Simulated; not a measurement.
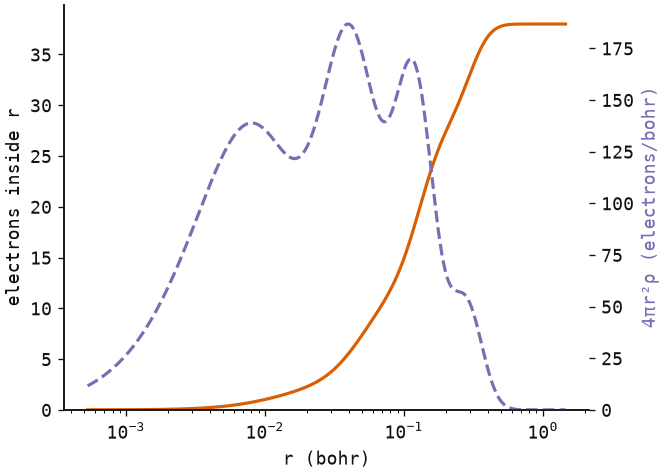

The Am⁵⁷⁺ ion in the configuration [Kr] 4d2 (high spin). The calculation used the in-house radial solver at this level: scalar-relativistic Kohn-Sham, LDA (Slater exchange, Perdew-Wang correlation), spin-polarised, spherical densities, point nucleus.

The plot shows the number of electrons inside radius r (solid) and the radial density 4πr²ρ (dashed).

Read the plot.

Answer. The count levels off at 38 electrons. Half of them lie within 0.124 bohr, 90 % within 0.322 bohr and 99 % within 0.470 bohr. The radial density has minima at 0.0164 and 0.0726 bohr, where the count stands at 1.8 and 10.8; these part the shells that the density resolves.

The run behind this took 0.24 s of wall time on one thread (processor not recorded).
